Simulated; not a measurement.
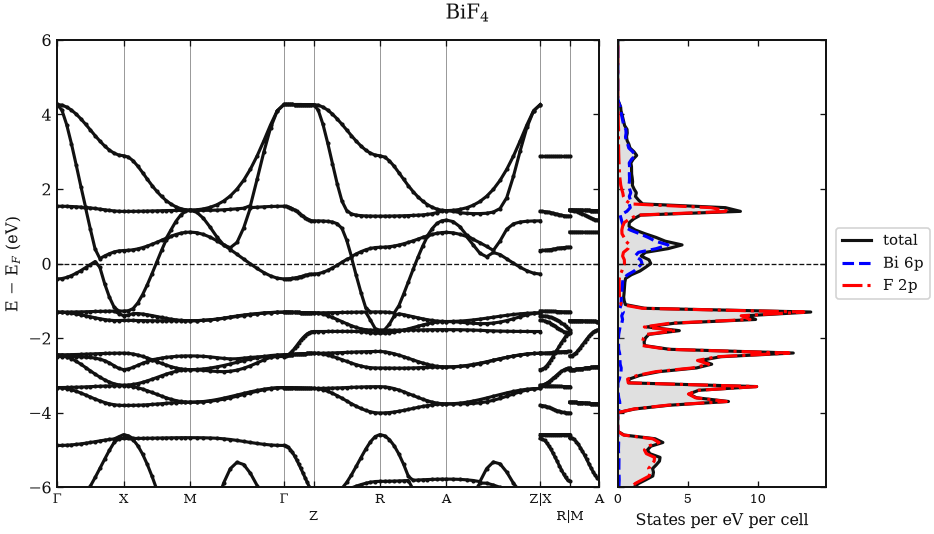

Band structure and density of states. Energies are counted from the Fermi level. The partial curves are projected on Löwdin-orthogonalised atomic shells.

**What lattice type does the k path imply?**

A primitive tetragonal lattice: the path Γ–X–M–Γ–Z–R–A–Z|X–R|M–A runs through the special points of its Brillouin zone.

Input of the run:

```
crystal:
  lattice:
    - [3.5159906178, 0.0, 0.0]
    - [0.0, 3.5159906178, 0.0]
    - [0.0, 0.0, 7.9095265892]
  atoms:
    - { symbol: Bi, position: [0.5, 0.5, 0.0] }
    - { symbol: F, position: [0.0, 0.0, 0.2829495118] }
    - { symbol: F, position: [0.0, 0.0, 0.7170504882] }
    - { symbol: F, position: [0.0, 0.0, 0.5] }
    - { symbol: F, position: [0.0, 0.0, 0.0] }
basis:
  ecutwfc: 420
kpoints:
  mp_grid: { grid: [10, 10, 6] }
  band_path:
    path:
      - [[0.0, 0.0, 0.0], [0.0, 0.5, 0.0], [0.5, 0.5, 0.0], [0.0, 0.0, 0.0], [0.0, 0.0, 0.5], [0.0, 0.5, 0.5], [0.5, 0.5, 0.5], [0.0, 0.0, 0.5]]
      - [[0.0, 0.5, 0.0], [0.0, 0.5, 0.5]]
      - [[0.5, 0.5, 0.0], [0.5, 0.5, 0.5]]
    npoints: 14
hamiltonian:
  xc: pbe
scf:
  occupations: { method: gaussian, width: 0.1 }
  n_extra_bands: 12
output:
  forces: true
  stress: true
  eigenvalues: true
  populations: true
  dos: { projected: true, de: 0.02, nscf_kmesh: { grid: [12, 12, 8] } }
  bader: true
  write_density: true
  write_potential: true
  elf: true
  volumetric_format: npy
```

Run as:
```bash
dft run input.yaml --threads 1 --pin off --max-ram 2048MiB --backend cpu --events-out ev --progress --plain --runs-dir out
```

**Metal, semiconductor or insulator?**

A metal: 1 band crosses the Fermi level along this path.

**Which levels at A lie nearest to the Fermi level?**

At A the nearest levels lie 1.55 eV below and 0.84 eV above the Fermi level.

**Which states dominate at the Fermi level?**

By projected weight, the states within 0.3 eV of the Fermi level are Bi 6p (75 %) and F 2p (20 %).

**What is the density of states at the Fermi level?**

The density of states at the Fermi level isn't well fixed here: it changes fast, and within 0.3 eV it runs from 0.97 to 2.4 per eV and cell.

The structure is an invented one, so it need not be a known or stable phase. The electron count is odd and the run has no spin polarisation, so a magnetic state may lie lower. Spin-orbit coupling is left out, which matters for Bi.

Cost: the PBE single point behind this (5 atoms in its input) needed 71 s on one thread of Arm Neoverse V1, with a peak memory of 0.52 GiB. The host was shared, so the time is rough. The program was a development build.
